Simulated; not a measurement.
## MoWSe₄: geometry relaxation (part 1 of 2)

The run: geometry relaxation of MoWSe₄ (Pmm2, 6 atoms in the cell). Method and program: DFT PBE, scalar-relativistic, plane waves, PAW, no spin polarisation.

The structure was made by a generator, so it may or may not be a known phase. Figures and captions count atoms from 1; the log counts them from 0 in places.

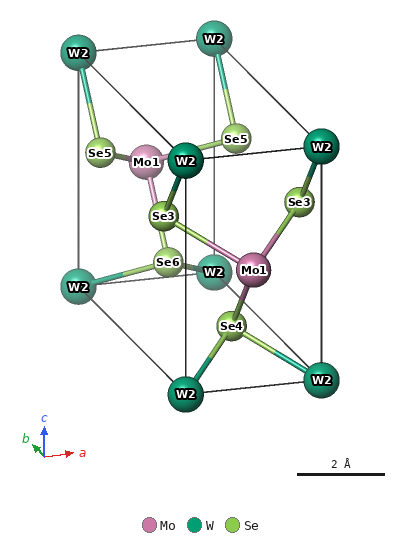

Figure 1. The structure as given in the input (ball-and-stick view of the cell of the calculation, seen at an oblique angle; atoms are numbered from 1 in the order of the input). An atom can appear more than once, as a periodic image.

The input
```yaml
crystal:
  lattice:
    - [3.2877165547, 0.0, 0.0]
    - [0.0, 8.0726463677, 0.0]
    - [0.0, 0.0, 5.6957886927]
  atoms:
    - { symbol: Mo, position: [0.5, 0.0, 0.500901] }
    - { symbol: W, position: [0.0, 0.0, 0.999011] }
    - { symbol: Se, position: [0.0, 0.205185, 0.666599] }
    - { symbol: Se, position: [0.5, 0.205037, 0.166778] }
    - { symbol: Se, position: [0.0, 0.794815, 0.666599] }
    - { symbol: Se, position: [0.5, 0.794963, 0.166778] }
basis:
  ecutwfc: 420
kpoints:
  mp_grid: { grid: [8, 4, 6] }
hamiltonian:
  xc: pbe
scf:
  occupations: { method: gaussian, width: 0.02 }
output:
  forces: true
  stress: true
  eigenvalues: true
  write_density: true
  write_potential: true
  elf: true
  volumetric_format: npy
relax:
  adjacent_minimum: "off"
  f_tol: 0.01
  max_steps: 30
  cell: { stress_tol: 0.1, fix: [volume] }
```

Launch command:
```bash
dft run input.yaml --threads 4 --pin off --max-ram 8192MiB --backend cpu --events-out ev --progress --plain --runs-dir out
```

The program's output
```
Engine: dft, x86_64-unknown-linux-gnu
Pseudopotentials: kind: paw
Pseudopotential: Mo, paw, valence charge 14, recommended cutoff 420 eV (normal), Mo.paw
Pseudopotential: W, paw, valence charge 14, recommended cutoff 420 eV (normal), W.paw
Pseudopotential: Se, paw, valence charge 16, recommended cutoff 420 eV (normal), Se.paw
Functional definition: PBE
  parameter kappa = 0.804
  parameter beta = 0.06672455060314922
  exchange = pbe_x(kappa = kappa, mu = beta*pi^2/3)
  correlation = pbe_c(beta = beta)
Crystal: 6 atoms, lattice volume = 151.169 Å³
Basis set: ecut = 420 eV, 2951 PW (Γ), exchange–correlation on 48×108×80 points (8 copies of the dense FFT grid, shifted against one another)
Bands: 56, of which v1, the nominal top of the filled ones, is band 46 counted from 1 (45 counted from 0)
Symmetry: 4 space group operations
Space group: Pmm2 (ITA 25), of the structure as read, at distance tolerance 5.3e-5 Å
k-points: 60 of 192 (time reversal used)
Non-local potential: Mo, projectors of the file, l = 0: 3, l = 1: 2, l = 2: 2, l = 3: 1
Non-local potential: W, projectors of the file, l = 0: 3, l = 1: 2, l = 2: 2, l = 3: 1
Non-local potential: Se, projectors of the file, l = 0: 2, l = 1: 2, l = 2: 3, l = 3: 1
PAW form: soft (Blöchl's): semilocal exchange-correlation on the pseudo side does not see the compensation charge
PAW one-centre angular grid: Mo, 590 points (default); XC on 64 Gauss nodes
PAW one-centre angular grid: W, 590 points (default); XC on 64 Gauss nodes
PAW one-centre angular grid: Se, 590 points (default); XC on 64 Gauss nodes
Initial density: superposition of atomic densities (neutral atoms: chi_scale 0, normalization atom), corrected by the library's trained network
Initial wavefunctions: pseudopotential atomic-orbital guess
Functional: x = pbe(κ = 0.804, μ = 0.2195149727645171), c = pbe(β = 0.06672455060314922)
SCF iter   1: F=—  HF=-37220.851062 eV  |F-HF|=—  |Δ(HF+E_count)|=         —  Δρ=4.80e-3  dr2=3.11e-2  ethr=1.77e-3  ⟨swp⟩=6.9  Hψ=12401  notcnv=0  defer=1
preconditioner: auto → Resta (q_TF=auto, 2.512 Å⁻¹)  ε∞=5.3  [insulator: Δε(μ)=1.591 eV  Ē_g=8.727 eV  σ=0.020 eV  W_gap=1.00  n_scr=44 (ndim 8)  ℏωp=18.1 eV  f_vac=0.251  D(μ)=0.00/eV (n_scr^D=0)  ε∞_Penn≈5.3]
SCF iter   2: F=—  HF=-37220.856372 eV  |F-HF|=—  |Δ(HF+E_count)|=   5.31e-3  Δρ=2.88e-3  dr2=1.21e-2  ethr=3.38e-5  ⟨swp⟩=2.6  Hψ=5508  notcnv=0  defer=131
SCF iter   3: F=—  HF=-37220.857859 eV  |F-HF|=—  |Δ(HF+E_count)|=   1.49e-3  Δρ=1.82e-3  dr2=4.94e-3  ethr=1.32e-5  ⟨swp⟩=2.0  Hψ=4286  notcnv=0  defer=131
SCF iter   4: F=—  HF=-37220.859085 eV  |F-HF|=—  |Δ(HF+E_count)|=   1.23e-3  Δρ=5.38e-4  dr2=9.83e-4  ethr=5.37e-6  ⟨swp⟩=2.0  Hψ=4412  notcnv=0  defer=131
SCF iter   5: F=—  HF=-37220.859107 eV  |F-HF|=—  |Δ(HF+E_count)|=   2.19e-5  Δρ=1.76e-4  dr2=1.04e-4  ethr=1.07e-6  ⟨swp⟩=2.0  Hψ=3983  notcnv=0  defer=131
SCF iter   6: F=—  HF=-37220.859120 eV  |F-HF|=—  |Δ(HF+E_count)|=   1.23e-5  Δρ=6.11e-5  dr2=2.33e-5  ethr=1.14e-7  ⟨swp⟩=2.1  Hψ=4408  notcnv=0  defer=131
SCF iter   7: F=—  HF=-37220.859102 eV  |F-HF|=—  |Δ(HF+E_count)|=   1.74e-5  Δρ=3.06e-5  dr2=3.54e-6  ethr=2.53e-8  ⟨swp⟩=2.0  Hψ=5843  notcnv=0  defer=131
SCF iter   8: F=—  HF=-37220.859107 eV  |F-HF|=—  |Δ(HF+E_count)|=   4.57e-6  Δρ=1.17e-5  dr2=2.73e-7  ethr=3.85e-9  ⟨swp⟩=2.3  Hψ=4291  notcnv=0  defer=131
SCF iter   9: F=-37220.859108 eV  HF=-37220.859108 eV  |F-HF|=1.01e-7  |Δ(HF+E_count)|=   7.47e-7  Δρ=3.96e-6  dr2=3.83e-8  ethr=1.09e-10  ⟨swp⟩=16.2  Hψ=27002  notcnv=0
SCF 1 converged in 9 iterations: F = -37220.859108 eV  dr2 = 3.83e-8
  greatest PAW one-centre occupation: 1.000 electrons in one spin orbital (limit 2), on the Se atom at site 5 (counted from 0), in its partial waves of l = 2
relax step   1: F+E_penalty+E_count = -37220.85910761 eV  Δ(F+E_penalty+E_count) = +0.000e0 eV  max|allowed force component| = 5.066e-1 eV/Å  Δτ_max = 0.0000 Å  P = +3.242 GPa  Ω = 151.169 Å³  fix = [volume]  reactions: volume +3.242 GPa  (9 SCF iters, dr2 threshold 1.00e-7 eV, accepted)
Basis set: ecut = 420 eV, 2979 PW (Γ), exchange–correlation on 48×108×80 points (8 copies of the dense FFT grid, shifted against one another)
Initial density: handed on by an earlier stage of this run
Initial wavefunctions: those handed on with the density
iter 1 solved again at ethr=6.76e-5 eV; its pass at ethr=3.10e-3 eV (dr2=6.22e-2 eV) is discarded
SCF iter   1: F=—  HF=-37220.892405 eV  |F-HF|=—  |Δ(HF+E_count)|=         —  Δρ=5.72e-3  dr2=6.23e-2  ethr=6.76e-5  ⟨swp⟩=2.6  Hψ=15791  notcnv=0
preconditioner: auto → Resta (q_TF=auto, 2.512 Å⁻¹)  ε∞=5.6  [insulator: Δε(μ)=1.416 eV  Ē_g=8.490 eV  σ=0.020 eV  W_gap=1.00  n_scr=44 (ndim 8)  ℏωp=18.1 eV  f_vac=0.226  D(μ)=0.00/eV (n_scr^D=0)  ε∞_Penn≈5.6]
SCF iter   2: F=—  HF=-37220.882446 eV  |F-HF|=—  |Δ(HF+E_count)|=   9.96e-3  Δρ=2.66e-3  dr2=1.20e-2  ethr=6.76e-5  ⟨swp⟩=2.5  Hψ=4528  notcnv=0
SCF iter   3: F=—  HF=-37220.881084 eV  |F-HF|=—  |Δ(HF+E_count)|=   1.36e-3  Δρ=1.49e-3  dr2=3.63e-3  ethr=1.30e-5  ⟨swp⟩=2.1  Hψ=4702  notcnv=0
SCF iter   4: F=—  HF=-37220.880983 eV  |F-HF|=—  |Δ(HF+E_count)|=   1.01e-4  Δρ=7.62e-4  dr2=2.21e-3  ethr=3.94e-6  ⟨swp⟩=2.7  Hψ=6233  notcnv=0
SCF iter   5: F=—  HF=-37220.880825 eV  |F-HF|=—  |Δ(HF+E_count)|=   1.58e-4  Δρ=3.35e-4  dr2=3.42e-4  ethr=2.41e-6  ⟨swp⟩=1.7  Hψ=3472  notcnv=0
SCF iter   6: F=—  HF=-37220.880885 eV  |F-HF|=—  |Δ(HF+E_count)|=   5.96e-5  Δρ=1.02e-4  dr2=4.45e-5  ethr=3.72e-7  ⟨swp⟩=1.6  Hψ=3657  notcnv=0
SCF iter   7: F=—  HF=-37220.880895 eV  |F-HF|=—  |Δ(HF+E_count)|=   9.99e-6  Δρ=4.79e-5  dr2=1.27e-5  ethr=4.83e-8  ⟨swp⟩=2.0  Hψ=5926  notcnv=0
SCF iter   8: F=-37220.880906 eV  HF=-37220.880905 eV  |F-HF|=6.86e-7  |Δ(HF+E_count)|=   1.01e-5  Δρ=1.30e-5  dr2=3.69e-7  ethr=6.52e-10  ⟨swp⟩=10.6  Hψ=27652  notcnv=0
SCF 2 converged in 8 iterations: F = -37220.880906 eV  dr2 = 3.69e-7
  greatest PAW one-centre occupation: 1.000 electrons in one spin orbital (limit 2), on the Se atom at site 3 (counted from 0), in its partial waves of l = 2
relax step   2: F+E_penalty+E_count = -37220.88090576 eV  Δ(F+E_penalty+E_count) = -2.180e-2 eV  max|allowed force component| = 4.486e-1 eV/Å  Δτ_max = 0.0804 Å  P = -1.684 GPa  Ω = 151.169 Å³  fix = [volume]  reactions: volume -1.684 GPa  (8 SCF iters, dr2 threshold 6.00e-7 eV, accepted)
Basis set: ecut = 420 eV, 2963 PW (Γ), exchange–correlation on 48×108×80 points (8 copies of the dense FFT grid, shifted against one another)
iter 1 solved again at ethr=4.34e-6 eV; its pass at ethr=3.10e-3 eV (dr2=3.99e-3 eV) is discarded
SCF iter   1: F=—  HF=-37220.903327 eV  |F-HF|=—  |Δ(HF+E_count)|=         —  Δρ=1.60e-3  dr2=3.95e-3  ethr=4.34e-6  ⟨swp⟩=3.0  Hψ=15723  notcnv=0
preconditioner: auto → Resta (q_TF=auto, 2.512 Å⁻¹)  ε∞=5.5  [insulator: Δε(μ)=1.486 eV  Ē_g=8.536 eV  σ=0.020 eV  W_gap=1.00  n_scr=44 (ndim 8)  ℏωp=18.1 eV  f_vac=0.235  D(μ)=0.00/eV (n_scr^D=0)  ε∞_Penn≈5.5]
SCF iter   2: F=—  HF=-37220.902483 eV  |F-HF|=—  |Δ(HF+E_count)|=   8.44e-4  Δρ=7.88e-4  dr2=1.15e-3  ethr=4.29e-6  ⟨swp⟩=2.1  Hψ=4617  notcnv=0
SCF iter   3: F=—  HF=-37220.902303 eV  |F-HF|=—  |Δ(HF+E_count)|=   1.79e-4  Δρ=3.79e-4  dr2=4.25e-4  ethr=1.25e-6  ⟨swp⟩=2.0  Hψ=4686  notcnv=0
SCF iter   4: F=—  HF=-37220.902309 eV  |F-HF|=—  |Δ(HF+E_count)|=   5.59e-6  Δρ=1.20e-4  dr2=3.75e-5  ethr=4.62e-7  ⟨swp⟩=2.1  Hψ=4109  notcnv=0
SCF iter   5: F=—  HF=-37220.902310 eV  |F-HF|=—  |Δ(HF+E_count)|=   9.75e-7  Δρ=1.18e-4  dr2=5.95e-5  ethr=4.08e-8  ⟨swp⟩=2.1  Hψ=5820  notcnv=0
SCF iter   6: F=—  HF=-37220.902305 eV  |F-HF|=—  |Δ(HF+E_count)|=   5.26e-6  Δρ=3.30e-5  dr2=4.52e-6  ethr=4.08e-8  ⟨swp⟩=2.0  Hψ=3783  notcnv=0
SCF iter   7: F=—  HF=-37220.902304 eV  |F-HF|=—  |Δ(HF+E_count)|=   3.61e-7  Δρ=1.34e-5  dr2=8.70e-7  ethr=4.91e-9  ⟨swp⟩=2.2  Hψ=5912  notcnv=0
SCF iter   8: F=-37220.902305 eV  HF=-37220.902305 eV  |F-HF|=7.14e-8  |Δ(HF+E_count)|=   3.94e-7  Δρ=4.15e-6  dr2=7.40e-8  ethr=6.52e-10  ⟨swp⟩=11.5  Hψ=25119  notcnv=0
SCF 3 converged in 8 iterations: F = -37220.902305 eV  dr2 = 7.40e-8
relax step   3: F+E_penalty+E_count = -37220.90230486 eV  Δ(F+E_penalty+E_count) = -2.140e-2 eV  max|allowed force component| = 2.207e-2 eV/Å  Δτ_max = 0.0251 Å  P = -0.214 GPa  Ω = 151.169 Å³  energy of the carried Pulay correction = -3.259e-18 eV  fix = [volume]  reactions: volume -0.214 GPa  (8 SCF iters, dr2 threshold 6.00e-7 eV, accepted)
iter 1 solved again at ethr=1.82e-6 eV; its pass at ethr=3.10e-3 eV (dr2=1.67e-3 eV) is discarded
SCF iter   1: F=—  HF=-37220.904273 eV  |F-HF|=—  |Δ(HF+E_count)|=         —  Δρ=7.95e-4  dr2=1.79e-3  ethr=1.82e-6  ⟨swp⟩=3.0  Hψ=16371  notcnv=0
preconditioner: auto → Resta (q_TF=auto, 2.512 Å⁻¹)  ε∞=5.5  [insulator: Δε(μ)=1.508 eV  Ē_g=8.561 eV  σ=0.020 eV  W_gap=1.00  n_scr=44 (ndim 8)  ℏωp=18.1 eV  f_vac=0.238  D(μ)=0.00/eV (n_scr^D=0)  ε∞_Penn≈5.5]
SCF iter   2: F=—  HF=-37220.904052 eV  |F-HF|=—  |Δ(HF+E_count)|=   2.20e-4  Δρ=4.08e-4  dr2=2.32e-4  ethr=1.82e-6  ⟨swp⟩=2.0  Hψ=3868  notcnv=0
SCF iter   3: F=—  HF=-37220.904085 eV  |F-HF|=—  |Δ(HF+E_count)|=   3.31e-5  Δρ=2.14e-4  dr2=7.42e-5  ethr=2.52e-7  ⟨swp⟩=2.2  Hψ=4168  notcnv=0
SCF iter   4: F=—  HF=-37220.904085 eV  |F-HF|=—  |Δ(HF+E_count)|=   8.54e-7  Δρ=6.88e-5  dr2=1.59e-5  ethr=8.07e-8  ⟨swp⟩=2.0  Hψ=4306  notcnv=0
SCF iter   5: F=—  HF=-37220.904085 eV  |F-HF|=—  |Δ(HF+E_count)|=   1.50e-7  Δρ=4.41e-5  dr2=5.84e-6  ethr=1.73e-8  ⟨swp⟩=2.5  Hψ=4871  notcnv=0
SCF iter   6: F=—  HF=-37220.904085 eV  |F-HF|=—  |Δ(HF+E_count)|=   3.82e-7  Δρ=1.51e-5  dr2=6.94e-7  ethr=6.35e-9  ⟨swp⟩=1.3  Hψ=3400  notcnv=0
SCF iter   7: F=-37220.904086 eV  HF=-37220.904085 eV  |F-HF|=1.06e-7  |Δ(HF+E_count)|=   3.69e-7  Δρ=5.94e-6  dr2=1.94e-7  ethr=5.22e-10  ⟨swp⟩=11.2  Hψ=27219  notcnv=0
SCF 4 converged in 7 iterations: F = -37220.904086 eV  dr2 = 1.94e-7
relax step   4: F+E_penalty+E_count = -37220.90408558 eV  Δ(F+E_penalty+E_count) = -1.781e-3 eV  max|allowed force component| = 6.416e-3 eV/Å  Δτ_max = 0.0080 Å  P = +0.153 GPa  Ω = 151.169 Å³  energy of the carried Pulay correction = +6.518e-18 eV  fix = [volume]  reactions: volume +0.153 GPa  (7 SCF iters, dr2 threshold 4.81e-7 eV, accepted)
Initial wavefunctions: pseudopotential atomic-orbital guess (no wavefunctions were taken with the density)
iter 1 solved again at ethr=5.61e-8 eV; its pass at ethr=3.10e-3 eV (dr2=5.16e-5 eV) is discarded
SCF iter   1: F=—  HF=-37220.896476 eV  |F-HF|=—  |Δ(HF+E_count)|=         —  Δρ=4.79e-4  dr2=8.00e-6  ethr=5.61e-8  ⟨swp⟩=4.2  Hψ=22971  notcnv=0
preconditioner: auto → Resta (q_TF=auto, 2.512 Å⁻¹)  ε∞=5.5  [insulator: Δε(μ)=1.503 eV  Ē_g=8.564 eV  σ=0.020 eV  W_gap=1.00  n_scr=44 (ndim 8)  ℏωp=18.1 eV  f_vac=0.238  D(μ)=0.00/eV (n_scr^D=0)  ε∞_Penn≈5.5]
SCF iter   2: F=—  HF=-37220.901771 eV  |F-HF|=—  |Δ(HF+E_count)|=   5.30e-3  Δρ=2.42e-4  dr2=2.17e-6  ethr=8.70e-9  ⟨swp⟩=3.0  Hψ=5580  notcnv=0
SCF iter   3: F=—  HF=-37220.904042 eV  |F-HF|=—  |Δ(HF+E_count)|=   2.27e-3  Δρ=3.33e-5  dr2=1.88e-6  ethr=2.36e-9  ⟨swp⟩=2.7  Hψ=5134  notcnv=0
SCF iter   4: F=—  HF=-37220.904065 eV  |F-HF|=—  |Δ(HF+E_count)|=   2.33e-5  Δρ=8.56e-6  dr2=1.80e-7  ethr=2.04e-9  ⟨swp⟩=2.0  Hψ=3570  notcnv=0
SCF iter   5: F=—  HF=-37220.904067 eV  |F-HF|=—  |Δ(HF+E_count)|=   1.54e-6  Δρ=2.99e-6  dr2=4.82e-8  ethr=1.96e-10  ⟨swp⟩=1.8  Hψ=3729  notcnv=0
SCF iter   6: F=—  HF=-37220.904067 eV  |F-HF|=—  |Δ(HF+E_count)|=   1.68e-7  Δρ=1.33e-6  dr2=1.19e-8  ethr=5.23e-11  ⟨swp⟩=2.0  Hψ=4122  notcnv=0
SCF iter   7: F=—  HF=-37220.904067 eV  |F-HF|=—  |Δ(HF+E_count)|=   1.07e-9  Δρ=4.48e-7  dr2=7.57e-10  ethr=1.30e-11  ⟨swp⟩=2.5  Hψ=5428  notcnv=0
SCF iter   8: F=-37220.904067 eV  HF=-37220.904067 eV  |F-HF|=1.89e-10  |Δ(HF+E_count)|=  2.98e-10  Δρ=2.31e-7  dr2=1.77e-10  ethr=1.00e-12  ⟨swp⟩=7.0  Hψ=17753  notcnv=0
SCF 5 converged in 8 iterations: F = -37220.904067 eV  dr2 = 1.77e-10
relax step   5: F+E_penalty+E_count = -37220.90406718 eV  Δ(F+E_penalty+E_count) = +1.839e-5 eV  max|allowed force component| = 6.404e-3 eV/Å  Δτ_max = 0.0000 Å  P = +0.151 GPa  Ω = 151.169 Å³  fix = [volume]  reactions: volume +0.151 GPa  stress off target by 3.29e-2 GPa on what of the cell is left free  SCF on the basis re-selected at this cell (its energy is not comparable with the rows above)  (8 SCF iters)
```

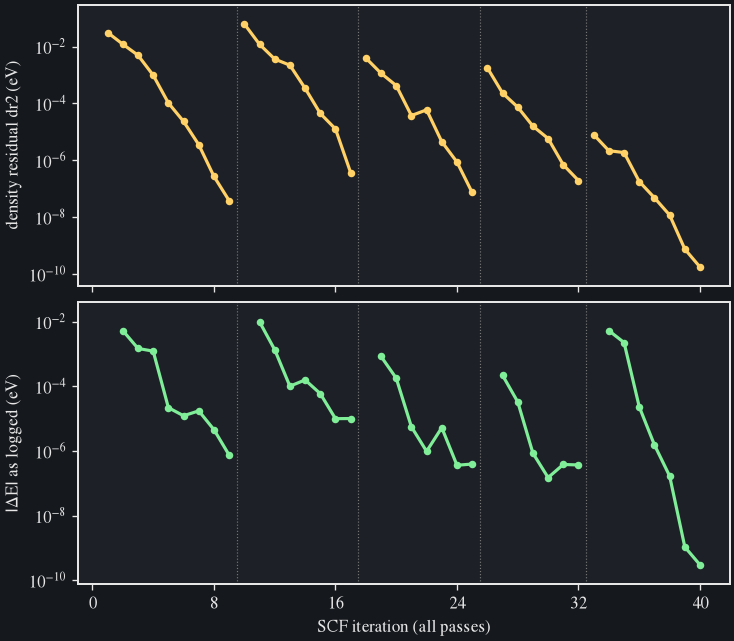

Figure 2. Convergence of the self-consistent field: density residual dr2 and size of the energy change against the SCF iteration. The dotted lines part the SCF passes of the relaxation: geometry steps, rejected trials and re-solves on a re-selected basis. The 5 passes take 7 to 9 iterations each, 40 in all.

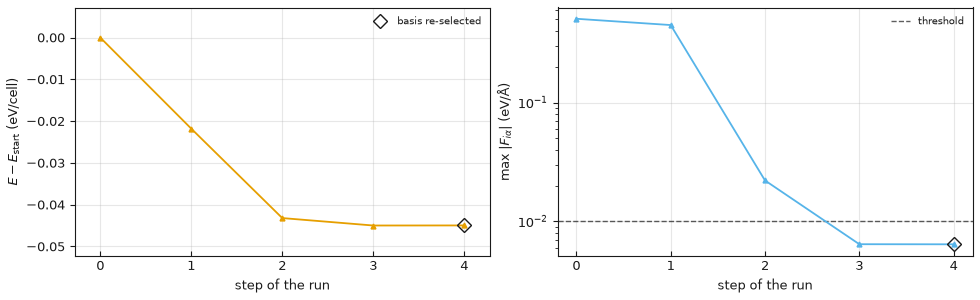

Figure 3. Progress of the relaxation, step by step (the first geometry is step 0 here and step 1 in the log).

Time and hardware: the PBE fixed-volume relaxation behind this (6 atoms in its input) took 42 s of wall time on 4 threads of Intel Xeon 6975P-C (Granite Rapids), with a peak memory of 0.79 GiB. The host was shared, and the program was a development build.
